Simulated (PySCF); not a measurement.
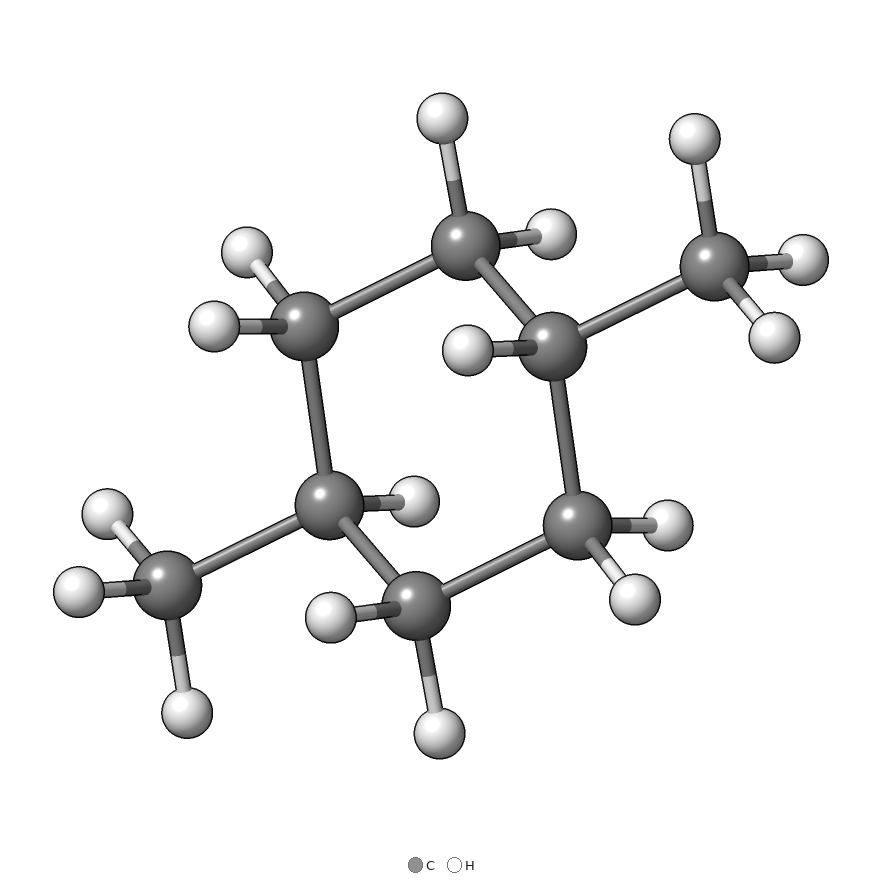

(Drawn from a calculation with PySCF.)

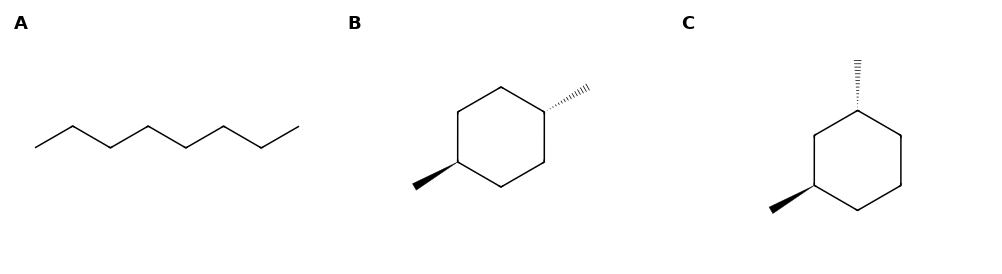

**Which structural formula matches the 3D model?**

B, `C[C@H]1CC[C@H](C)CC1`.

Time and hardware: 3 timed runs behind this (inputs of 24 to 26 atoms) took 60 to 82 s of wall time each, on one thread (processor not recorded).
